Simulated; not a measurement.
# ScGaB in the AlB2 type: electron–phonon coupling and resistivity

Aim: how strongly do electrons couple to phonons in ScGaB in the AlB2 type, and what resistivity does that give?

Calculated with an electronic-structure code; DFT PBE, scalar-relativistic, plane waves, PAW; PAW set soft_1.

The structure was built from a prototype and need not be the compound's stable phase.

**1. Set-up**

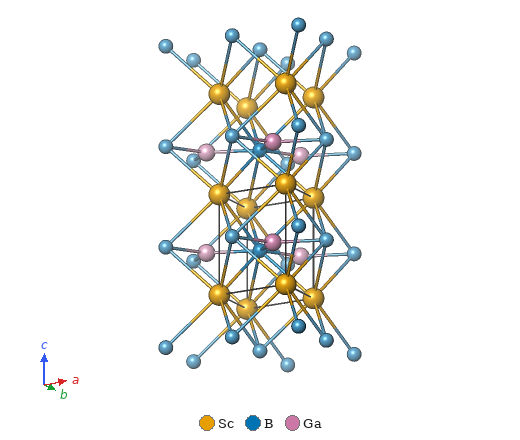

The cell as given, from a free direction (scandium orange, boron blue, gallium pink). 1×1×2 cells are drawn. Some periodic images of atoms are drawn too.

**2. Rough relaxation**

The start is far from rest, so a relaxation with loose thresholds does the first part.

File input.yaml:

```yaml
crystal:
  lattice:
    - [3.84352, 0.0, 0.0]
    - [-1.92176, 3.32859, 0.0]
    - [0.0, 0.0, 4.0357]
  atoms:
    - { symbol: Sc, position: [0.0, 0.0, 0.0] }
    - { symbol: B, position: [0.33333333, 0.66666667, 0.5] }
    - { symbol: Ga, position: [0.66666667, 0.33333333, 0.5] }
kpoints:
  mp_grid: { grid: [6, 6, 6] }
hamiltonian:
  xc: pbe
  pseudopotentials: { kind: paw, paw: { folder: soft_1 } }
scf:
  occupations: { method: gaussian, width: 0.1 }
output:
  forces: true
  stress: true
  eigenvalues: true
relax:
  adjacent_minimum: "off"
  f_tol: 0.05
  max_steps: 80
  cell: { stress_tol: 0.5 }
```

The run is started by

```
$ dft run input.yaml --threads 4 --pin off --max-ram 12288MiB --backend cpu --events-out ev --progress --plain --runs-dir out
```

Numbers of over 12 decimals in the logs are rounded to 6 here.

The log of the run:

```text
The last accepted step is kept in <dir> (removed where the run ends without a failure and the disk answers)
Engine: dft, aarch64-unknown-linux-gnu
Pseudopotentials: kind: paw
Pseudopotential: Sc, paw, valence charge 11, recommended cutoff 420 eV (normal), soft_1/Sc.paw
Pseudopotential: B, paw, valence charge 3, recommended cutoff 420 eV (normal), soft_1/B.paw
Pseudopotential: Ga, paw, valence charge 13, recommended cutoff 420 eV (normal), soft_1/Ga.paw
Functional definition: PBE
  parameter kappa = 0.804
  parameter beta = 0.066725
  exchange = pbe_x(kappa = kappa, mu = beta*pi^2/3)
  correlation = pbe_c(beta = beta)
Crystal: 3 atoms, lattice volume = 51.631 Å³
Basis set: ecut = 420 eV, 1009 PW (Γ), exchange–correlation on 54×54×54 points (8 copies of the dense FFT grid, shifted against one another)
Bands: 18, of which v1, the nominal top of the filled ones, is band 14 counted from 1 (13 counted from 0)
Symmetry: 12 space group operations
Space group: P-6m2 (ITA 187), of the structure as read, at distance tolerance 3.7e-5 Å
k-points: 28 of 216 (time reversal used)
Non-local potential: Sc, projectors of the file, l = 0: 3, l = 1: 2, l = 2: 3, l = 3: 1
Non-local potential: B, projectors of the file, l = 0: 2, l = 1: 2, l = 2: 1
Non-local potential: Ga, projectors of the file, l = 0: 2, l = 1: 2, l = 2: 3, l = 3: 1
PAW form: soft (Blöchl's): semilocal exchange-correlation on the pseudo side does not see the compensation charge
PAW one-centre angular grid: Sc, 590 points (default); XC on 64 Gauss nodes
PAW one-centre angular grid: B, 110 points (default); XC on 64 Gauss nodes
PAW one-centre angular grid: Ga, 590 points (default); XC on 64 Gauss nodes
Initial density: superposition of atomic densities (chi_scale 0.1, normalization cell, long waves kept (reshape's long-wave potential 0.00 eV rms))
Initial wavefunctions: pseudopotential atomic-orbital guess
Functional: x = pbe(κ = 0.804, μ = 0.219515), c = pbe(β = 0.066725)
SCF iter   1: F=—  HF=-6075.900154 eV  |F-HF|=—  |Δ(HF+E_count)|=         —  Δρ=4.45e-2  dr2=1.86e0  ethr=3.10e-3  ⟨swp⟩=5.0  Hψ=2045  notcnv=0
preconditioner: auto → Resta (q_TF=auto, 2.449 Å⁻¹)  ε∞=5.6  [insulator: Δε(μ)=0.126 eV  Ē_g=10.544 eV  σ=0.100 eV  W_gap=0.52  n_scr=20 (ndim 8)  ℏωp=22.5 eV  f_vac=0.000  D(μ)=1.38/eV (n_scr^D=8)  ε∞_Penn≈5.6]
SCF iter   2: F=—  HF=-6075.472541 eV  |F-HF|=—  |Δ(HF+E_count)|=   4.28e-1  Δρ=2.01e-2  dr2=1.05e-1  ethr=3.10e-3  ⟨swp⟩=2.0  Hψ=1112  notcnv=0  defer=8
preconditioner: auto → Kerker (q_TF=auto, 2.449 Å⁻¹)  [metal: Δε(μ)=0.099 eV  Ē_g=11.143 eV  σ=0.100 eV  W_gap=0.43  n_scr=20 (ndim 8)  ℏωp=22.5 eV  f_vac=0.000  D(μ)=1.37/eV (n_scr^D=8)]
SCF iter   3: F=—  HF=-6075.470687 eV  |F-HF|=—  |Δ(HF+E_count)|=   1.85e-3  Δρ=1.07e-2  dr2=4.14e-2  ethr=3.90e-4  ⟨swp⟩=2.0  Hψ=879  notcnv=0  defer=8
SCF iter   4: F=—  HF=-6075.478966 eV  |F-HF|=—  |Δ(HF+E_count)|=   8.28e-3  Δρ=4.46e-3  dr2=4.91e-3  ethr=1.53e-4  ⟨swp⟩=2.0  Hψ=879  notcnv=0  defer=8
SCF iter   5: F=—  HF=-6075.479244 eV  |F-HF|=—  |Δ(HF+E_count)|=   2.77e-4  Δρ=1.02e-3  dr2=4.88e-4  ethr=1.82e-5  ⟨swp⟩=2.0  Hψ=746  notcnv=0  defer=8
SCF iter   6: F=—  HF=-6075.479144 eV  |F-HF|=—  |Δ(HF+E_count)|=   9.98e-5  Δρ=2.64e-4  dr2=4.97e-5  ethr=1.81e-6  ⟨swp⟩=2.0  Hψ=759  notcnv=0  defer=8
SCF iter   7: F=—  HF=-6075.479165 eV  |F-HF|=—  |Δ(HF+E_count)|=   2.08e-5  Δρ=9.67e-5  dr2=6.84e-6  ethr=1.84e-7  ⟨swp⟩=2.0  Hψ=769  notcnv=0  defer=8
SCF iter   8: F=—  HF=-6075.479165 eV  |F-HF|=—  |Δ(HF+E_count)|=   7.73e-8  Δρ=1.90e-5  dr2=3.08e-7  ethr=2.53e-8  ⟨swp⟩=2.1  Hψ=658  notcnv=0  defer=8
SCF iter   9: F=-6075.479165 eV  HF=-6075.479165 eV  |F-HF|=1.08e-8  |Δ(HF+E_count)|=   1.53e-8  Δρ=5.39e-6  dr2=2.52e-8  ethr=3.70e-10  ⟨swp⟩=5.4  Hψ=1724  notcnv=0
SCF 1 converged in 9 iterations: F = -6075.479165 eV  dr2 = 2.52e-8
  greatest PAW one-centre occupation: 0.998 electrons in one spin orbital (limit 2), on the Sc atom at site 0 (counted from 0), in its partial waves of l = 0
relax step   1: F+E_penalty+E_count = -6075.47916456 eV  Δ(F+E_penalty+E_count) = +0.000e0 eV  max|allowed force component| = 1.037e-16 eV/Å  Δτ_max = 0.0000 Å  P = -15.630 GPa  Ω = 51.631 Å³  (9 SCF iters, dr2 threshold 1.00e-7 eV, accepted)
Crystal: 3 atoms, lattice volume = 45.571 Å³
Basis set: ecut = 420 eV, 901 PW (Γ), exchange–correlation on 54×54×54 points (8 copies of the dense FFT grid, shifted against one another)
Initial density: handed on by an earlier stage of this run
Initial wavefunctions: those handed on with the density
iter 1 solved again at ethr=2.36e-4 eV; its pass at ethr=3.10e-3 eV (dr2=6.38e-2 eV) is discarded
SCF iter   1: F=—  HF=-6075.943017 eV  |F-HF|=—  |Δ(HF+E_count)|=         —  Δρ=8.89e-3  dr2=6.46e-2  ethr=2.36e-4  ⟨swp⟩=1.0  Hψ=2747  notcnv=0
preconditioner: auto → none  [insulator: Δε(μ)=0.172 eV  Ē_g=11.830 eV  σ=0.100 eV  W_gap=0.72  n_scr=8 (ndim 8)  ℏωp=24.0 eV  f_vac=0.000  D(μ)=1.11/eV (n_scr^D=8)  ε∞_Penn≈5.1]
SCF iter   2: F=—  HF=-6075.926798 eV  |F-HF|=—  |Δ(HF+E_count)|=   1.62e-2  Δρ=2.50e-3  dr2=3.07e-3  ethr=2.36e-4  ⟨swp⟩=2.1  Hψ=850  notcnv=0
SCF iter   3: F=—  HF=-6075.925829 eV  |F-HF|=—  |Δ(HF+E_count)|=   9.68e-4  Δρ=1.03e-3  dr2=4.51e-4  ethr=1.14e-5  ⟨swp⟩=2.0  Hψ=763  notcnv=0
SCF iter   4: F=—  HF=-6075.925720 eV  |F-HF|=—  |Δ(HF+E_count)|=   1.09e-4  Δρ=3.12e-4  dr2=3.21e-5  ethr=1.67e-6  ⟨swp⟩=2.0  Hψ=767  notcnv=0
SCF iter   5: F=—  HF=-6075.925724 eV  |F-HF|=—  |Δ(HF+E_count)|=   4.49e-6  Δρ=8.28e-5  dr2=1.13e-6  ethr=1.19e-7  ⟨swp⟩=2.0  Hψ=764  notcnv=0
SCF iter   6: F=-6075.925726 eV  HF=-6075.925726 eV  |F-HF|=2.31e-9  |Δ(HF+E_count)|=   1.78e-6  Δρ=9.88e-6  dr2=1.87e-8  ethr=1.11e-9  ⟨swp⟩=5.3  Hψ=2179  notcnv=0
SCF 2 converged in 6 iterations: F = -6075.925726 eV  dr2 = 1.87e-8
relax step   2: F+E_penalty+E_count = -6075.92572610 eV  Δ(F+E_penalty+E_count) = -4.466e-1 eV  max|allowed force component| = 1.284e-16 eV/Å  Δτ_max = 0.0000 Å  P = -7.140 GPa  Ω = 45.571 Å³  energy of the carried Pulay correction = +1.728e-3 eV  (6 SCF iters, dr2 threshold 3.00e-7 eV, accepted)
Crystal: 3 atoms, lattice volume = 41.418 Å³
Basis set: ecut = 420 eV, 793 PW (Γ), exchange–correlation on 54×54×54 points (8 copies of the dense FFT grid, shifted against one another)
iter 1 solved again at ethr=1.50e-4 eV; its pass at ethr=3.10e-3 eV (dr2=4.06e-2 eV) is discarded
SCF iter   1: F=—  HF=-6075.998112 eV  |F-HF|=—  |Δ(HF+E_count)|=         —  Δρ=7.75e-3  dr2=4.12e-2  ethr=1.50e-4  ⟨swp⟩=1.2  Hψ=2972  notcnv=0
preconditioner: auto → none  [insulator: Δε(μ)=0.180 eV  Ē_g=16.687 eV  σ=0.100 eV  W_gap=0.65  n_scr=8 (ndim 8)  ℏωp=28.8 eV  f_vac=0.000  D(μ)=0.82/eV (n_scr^D=2)  ε∞_Penn≈4.0]
SCF iter   2: F=—  HF=-6075.986844 eV  |F-HF|=—  |Δ(HF+E_count)|=   1.13e-2  Δρ=2.17e-3  dr2=2.16e-3  ethr=1.50e-4  ⟨swp⟩=2.0  Hψ=884  notcnv=0
SCF iter   3: F=—  HF=-6075.986020 eV  |F-HF|=—  |Δ(HF+E_count)|=   8.24e-4  Δρ=1.01e-3  dr2=3.84e-4  ethr=8.00e-6  ⟨swp⟩=2.0  Hψ=746  notcnv=0
SCF iter   4: F=—  HF=-6075.985918 eV  |F-HF|=—  |Δ(HF+E_count)|=   1.01e-4  Δρ=2.67e-4  dr2=2.58e-5  ethr=1.42e-6  ⟨swp⟩=2.0  Hψ=765  notcnv=0
SCF iter   5: F=—  HF=-6075.985931 eV  |F-HF|=—  |Δ(HF+E_count)|=   1.31e-5  Δρ=6.84e-5  dr2=6.86e-7  ethr=9.56e-8  ⟨swp⟩=2.0  Hψ=764  notcnv=0
SCF iter   6: F=-6075.985933 eV  HF=-6075.985933 eV  |F-HF|=8.44e-9  |Δ(HF+E_count)|=   1.18e-6  Δρ=1.18e-5  dr2=2.89e-8  ethr=1.11e-9  ⟨swp⟩=6.0  Hψ=2352  notcnv=0
SCF 3 converged in 6 iterations: F = -6075.985933 eV  dr2 = 2.89e-8
relax step   3: F+E_penalty+E_count = -6075.98593255 eV  Δ(F+E_penalty+E_count) = -6.021e-2 eV  max|allowed force component| = 1.295e-16 eV/Å  Δτ_max = 0.0000 Å  P = +3.287 GPa  Ω = 41.418 Å³  energy of the carried Pulay correction = +3.043e-3 eV  (6 SCF iters, dr2 threshold 3.00e-7 eV, accepted)
[...]
relax step   4: F+E_penalty+E_count = -6075.99701866 eV  Δ(F+E_penalty+E_count) = -1.109e-2 eV  max|allowed force component| = 1.014e-16 eV/Å  Δτ_max = 0.0000 Å  P = -0.191 GPa  Ω = 42.613 Å³  energy of the carried Pulay correction = +2.652e-3 eV  (6 SCF iters, dr2 threshold 3.00e-7 eV, accepted)
Basis set: ecut = 420 eV, 829 PW (Γ), exchange–correlation on 50×50×50 points (8 copies of the dense FFT grid, shifted against one another)
Initial wavefunctions: pseudopotential atomic-orbital guess (no wavefunctions were taken with the density)
iter 1 solved again at ethr=6.46e-8 eV; its pass at ethr=3.10e-3 eV (dr2=1.74e-5 eV) is discarded
SCF iter   1: F=—  HF=-6075.995237 eV  |F-HF|=—  |Δ(HF+E_count)|=         —  Δρ=2.25e-4  dr2=6.08e-6  ethr=6.46e-8  ⟨swp⟩=3.0  Hψ=3400  notcnv=0
preconditioner: auto → none  [metal: Δε(μ)=0.103 eV  Ē_g=16.682 eV  σ=0.100 eV  W_gap=0.48  n_scr=8 (ndim 8)  ℏωp=28.4 eV  f_vac=0.000  D(μ)=0.89/eV (n_scr^D=2)]
SCF iter   2: F=—  HF=-6075.995263 eV  |F-HF|=—  |Δ(HF+E_count)|=   2.54e-5  Δρ=1.71e-4  dr2=4.63e-6  ethr=2.25e-8  ⟨swp⟩=2.0  Hψ=644  notcnv=0
SCF iter   3: F=—  HF=-6075.995265 eV  |F-HF|=—  |Δ(HF+E_count)|=   2.04e-6  Δρ=5.00e-5  dr2=1.00e-6  ethr=1.71e-8  ⟨swp⟩=2.0  Hψ=767  notcnv=0
SCF iter   4: F=—  HF=-6075.995265 eV  |F-HF|=—  |Δ(HF+E_count)|=   5.02e-7  Δρ=6.64e-6  dr2=1.00e-8  ethr=3.71e-9  ⟨swp⟩=2.0  Hψ=770  notcnv=0
iter 5 did not close the SCF: its close was put off for the readings that it lacked (scf_convergence_deferred on its scf_iter line)
SCF iter   5: F=-6075.995265 eV  HF=-6075.995265 eV  |F-HF|=7.00e-11  |Δ(HF+E_count)|=   3.12e-9  Δρ=1.08e-6  dr2=2.11e-10  ethr=3.71e-11  ⟨swp⟩=2.8  Hψ=769  notcnv=0
SCF iter   6: F=-6075.995265 eV  HF=-6075.995265 eV  |F-HF|=6.37e-12  |Δ(HF+E_count)|=  1.11e-10  Δρ=2.54e-7  dr2=1.35e-11  ethr=1.00e-12  ⟨swp⟩=1.5  Hψ=1477  notcnv=0
SCF 5 converged in 6 iterations: F = -6075.995265 eV  dr2 = 1.35e-11
relax step   5: F+E_penalty+E_count = -6075.99526505 eV  Δ(F+E_penalty+E_count) = +1.754e-3 eV  max|allowed force component| = 1.014e-16 eV/Å  Δτ_max = 0.0000 Å  P = -0.222 GPa  Ω = 42.613 Å³  stress off target by 2.53e-1 GPa  SCF on the basis re-selected at this cell (its energy is not comparable with the rows above)  (6 SCF iters)
basis re-selected at this cell: Δ(F+E_penalty+E_count) = +1.754e-3 eV, ΔP = -0.031 GPa vs the last step (what re-selecting the basis moved, of the pressure what is left beyond the Pulay correction that the steps carried, after the strain that the cell walked since its last selection, with what the two solves' SCF thresholds leave and, on support functions, any second-order correction that the steps lacked; it is no measure of the basis error at this ecutwfc). The dense FFT grid was sized anew with the basis: this SCF ran on 25×25×25 points, the steps before it on 27×27×27, so part of this shift can come from that change (see relax.cell in the input reference). [rest of the remark cut]
SCF converged after 6 iterations
Free energy (F): -6075.995265 eV
Harris-Foulkes:  -6075.995265 eV  (|F-HF|=6.37e-12)
Internal energy: -6075.990832 eV  (E = F + TS)
E sigma→0 (E₀):  -6075.993048 eV
Entropy (-TS):   -0.004433 eV (-1.478 meV/atom)
Fermi energy:    11.243506 eV
--- Per-component energies (eV) ---
  E_band       = -141.248167
  E_kinetic    = 368.052358
  E_local      = -2069.449878  (includes V_loc(G=0)·N_el)
  E_nonlocal   = 56.778434
  E_hartree    = 1142.942289
  E_xc         = -183.327175
  E_vxc        = -201.991607  (∫ρ·V_xc dr)
  E_paw        = -3058.924102  (= ΣΔE_a)
  E_vpaw       = -580.521891  (= ΣTr[D̂ρ^β])
  E_aug_tail   = -0.000152  (compensation charges beyond the density's cutoff)
  E_ewald      = -2332.062605
  E_smearing   = -0.004433  (= −TS)
  E_closure    = -0.000000  (closes the sum)
  Σ components = -6075.995265   (vs F -6075.995265, Δ=0.00e0)
--- Forces (eV/Å), atoms counted from 1 ---
  atom   1  Sc     0.00000000     0.00000000     0.00000000
  atom   2  B      0.00000000    -0.00000000     0.00000000
  atom   3  Ga     0.00000000     0.00000000     0.00000000
  max |Σ_I F_I| component: 1.40e-16 eV/Å
--- Stress (GPa, compression-positive) ---
       -0.253170       0.000000       0.000000
        0.000000      -0.253170       0.000000
        0.000000       0.000000      -0.158794
  P = ⅓ Tr σ = -0.2217 GPa (-2.217 kbar)
--- Band table (eV; the first three rows and the last of 28) ---
  k-point 0: bands = [... 10 lower, 10.4280, 10.4280, 10.4356, 11.0357, 13.9138, 13.9138, 14.6442, 14.9116]
  k-point 1: bands = [... 10 lower, 8.7047, 10.6529, 10.6529, 12.3184, 13.2878, 13.2878, 14.8041, 14.8041]
  k-point 2: bands = [... 10 lower, 6.8607, 11.2587, 11.2587, 12.6259, 12.6259, 13.4254, 13.8788, 13.8788]
  k-point 27: bands = [... 10 lower, 4.6725, 7.6367, 9.5558, 9.6994, 14.4950, 14.9067, 15.3944, 15.4980]
--- Relaxed structure (4 steps of the walk, 4 accepted, 1 SCFs on fresh bases) ---
  F+E_penalty+E_count = -6075.99526505 eV   max|allowed force component| = 1.014e-16 eV/Å   (the final SCF, on the basis selected at the relaxed cell)
  cell:  # Å, volume = 42.6130 Å³
    - [3.631341, 0, 0.0]
    - [-1.815671, 3.144834, 0.0]
    - [0.0, 0.0, 3.731449]
  atoms:
    - { symbol: Sc, position: [0, 0, 0.0] }
    - { symbol: B, position: [0.333333, 0.666667, 0.5] }
    - { symbol: Ga, position: [0.666667, 0.333333, 0.5] }
```

It took 5.2 s on 4 threads of Arm Neoverse V1, shared host; peak memory 0.39 GiB.

Relaxation path:

| step | energy less that of the first step (eV) | largest force component (eV/Å) | pressure (GPa) | volume (Å³) |
| --- | --- | --- | --- | --- |
| 1 | 0.0000 | 0.0000 | -15.63 | 51.63 |
| 2 | -0.4466 | 0.0000 | -7.14 | 45.57 |
| 3 | -0.5068 | 0.0000 | 3.29 | 41.42 |
| 4 | -0.5179 | 0.0000 | -0.19 | 42.61 |
| 5* | -0.5161 | 0.0000 | -0.22 | 42.61 |

Relaxation steps marked * repeat the geometry before them on a plane-wave basis chosen anew for their cell, so energy and pressure can jump there.

The run keeps the 12 symmetry operations that it works with, so distortions that break them were not tested.

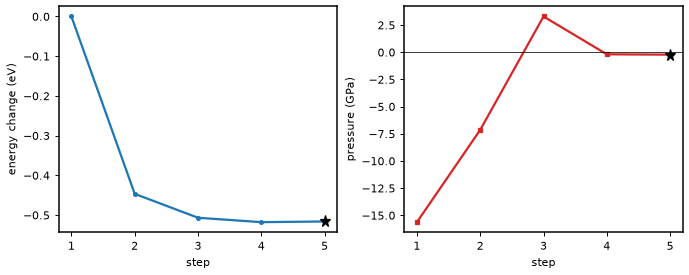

Energy and pressure along the relaxation. Stars mark steps on a basis chosen anew.

| conventional cell, symmetrised | before | after | change |
| --- | --- | --- | --- |
| a (Å) | 3.844 | 3.631 | -5.5 % |
| b (Å) | 3.844 | 3.631 | -5.5 % |
| c (Å) | 4.036 | 3.731 | -7.5 % |
| volume (Å³/atom) | 17.21 | 14.20 | -17.5 % |

Final coordinates:

```xyz
3
Lattice="3.6313 0.0000 0.0000 -1.8157 3.1448 0.0000 0.0000 0.0000 3.7314" Properties=species:S:1:pos:R:3 pbc="T T T"
Sc    0.0000    0.0000    0.0000
B     0.0000    2.0966    1.8657
Ga    1.8157    1.0483    1.8657
```

Numbers from this step:

```
pressure          : -0.2217 GPa
volume per atom   : 14.20 Å³/atom
metallic on mesh  : yes
gap on the k-mesh : 0 eV
```

The largest force is now zero by symmetry and the largest stress component 0.25 GPa.

**3. Relaxing cell and atoms**

The structure is brought to rest under this functional.

input.yaml, the sections that differ from step 2:

```yaml
crystal:
  lattice:
    - [3.6313414172, 0.0, 0.0]
    - [-1.8156707086, 3.1448339171, 0.0]
    - [0.0, 0.0, 3.7314491288]
  atoms:
    - { symbol: Sc, position: [0.0, 0.0, 0.0] }
    - { symbol: B, position: [0.3333333333, 0.6666666667, 0.5] }
    - { symbol: Ga, position: [0.6666666667, 0.3333333333, 0.5] }
kpoints:
  mp_grid: { grid: [9, 9, 8] }
relax:
  adjacent_minimum: "off"
  f_tol: 0.005
  max_steps: 80
  cell: { stress_tol: 0.05 }
# hamiltonian, scf, output: as in step 2
```

The log of the run:

```text
[the first part of the log is left out]
  E_vxc        = -202.054839  (∫ρ·V_xc dr)
  E_paw        = -3058.934489  (= ΣΔE_a)
  E_vpaw       = -580.547157  (= ΣTr[D̂ρ^β])
  E_aug_tail   = -0.000149  (compensation charges beyond the density's cutoff)
  E_ewald      = -2333.069496
  E_smearing   = -0.005093  (= −TS)
  E_closure    = 0.000000  (closes the sum)
  Σ components = -6075.999768   (vs F -6075.999768, Δ=0.00e0)
[...]
--- Stress (GPa, compression-positive) ---
        0.017602       0.000000       0.000000
        0.000000       0.017602       0.000000
        0.000000       0.000000      -0.020960
  P = ⅓ Tr σ = 0.0047 GPa (0.047 kbar)
--- Band table (eV; the first three rows and the last of 60) ---
[...]
--- Relaxed structure (3 steps of the walk, 3 accepted, 1 SCFs on fresh bases) ---
[...]
cell:  # Å, volume = 42.5573 Å³
    - [3.629337, 0.0, 0.0]
    - [-1.814669, 3.143098, 0.0]
    - [0.0, 0.0, 3.730690]
  atoms:
    - { symbol: Sc, position: [0, 0, 0.0] }
    - { symbol: B, position: [0.333333, 0.666667, 0.5] }
    - { symbol: Ga, position: [0.666667, 0.333333, 0.5] }
```

Run time: 7 s. Hardware: 4 threads; peak memory 0.42 GiB; 26 s of CPU time.

Little changed from the start: no atom moved by 0.005 Å and no cell edge by 0.1 %.

This step gave:

* pressure: 0.004748 GPa
* volume per atom: 14.19 Å³/atom

The largest force is now zero by symmetry and the largest stress component 0.021 GPa.

**4. Tight relaxation**

No force is left; the cell is relaxed once more with another smearing and tight thresholds.

input.yaml, the sections that differ from step 3:

```yaml
crystal:
  lattice:
    - [3.6293373104, 0.0, 0.0]
    - [-1.8146686552, 3.1430983097, 0.0]
    - [0.0, 0.0, 3.7306896833]
  atoms:
    - { symbol: Sc, position: [0.0, 0.0, 0.0] }
    - { symbol: B, position: [0.3333333333, 0.6666666667, 0.5] }
    - { symbol: Ga, position: [0.6666666667, 0.3333333333, 0.5] }
scf:
  occupations: { method: methfessel_paxton, width: 0.2 }
relax:
  adjacent_minimum: "off"
  f_tol: 0.001
  max_steps: 60
  cell: { stress_tol: 0.01 }
# kpoints, hamiltonian, output: as in step 3
```

The log of the run:

```text
[the first part of the log is left out]
  E_vxc        = -202.058484  (∫ρ·V_xc dr)
  E_paw        = -3058.932739  (= ΣΔE_a)
  E_vpaw       = -580.543987  (= ΣTr[D̂ρ^β])
  E_aug_tail   = -0.000149  (compensation charges beyond the density's cutoff)
  E_ewald      = -2333.251084
  E_smearing   = 0.001187  (= −TS)
  E_closure    = -0.000000  (closes the sum)
  Σ components = -6075.997440   (vs F -6075.997440, Δ=0.00e0)
[...]
--- Stress (GPa, compression-positive) ---
        0.006035       0.000000       0.000000
       -0.000000       0.006035       0.000000
        0.000000       0.000000       0.001173
  P = ⅓ Tr σ = 0.0044 GPa (0.044 kbar)
--- Band table (eV; the first three rows and the last of 60) ---
[...]
--- Relaxed structure (3 steps of the walk, 3 accepted, 1 SCFs on fresh bases) ---
[...]
cell:  # Å, volume = 42.5480 Å³
    - [3.629557, 0, 0]
    - [-1.814779, 3.143289, 0]
    - [0, 0, 3.729421]
  atoms:
    - { symbol: Sc, position: [0, 0, 0] }
    - { symbol: B, position: [0.333333, 0.666667, 0.500000] }
    - { symbol: Ga, position: [0.666667, 0.333333, 0.500000] }
```

Run time: 6.2 s. Hardware: 4 threads; peak memory 0.41 GiB; 23 s of CPU time.

Little changed from the start: no atom moved by 0.005 Å and no cell edge by 0.1 %.

Numbers from this step:

| Item | Value |
| --- | --- |
| pressure | 0.004414 GPa |
| volume per atom | 14.18 Å³/atom |

The largest force is now zero by symmetry and the largest stress component 0.0060 GPa, small enough for phonons.

(Continued in part 2 of 3.)

[Logs are printed without paths, hosts, clocks, repeated set-up lines and the standing remarks that a program may print on its own settings, such as how far it seeks lower states.]

[Hosts, paths, dates, database ids (printed as entryN), source tags and the programs' standing remarks are cut or masked in the printed files.]
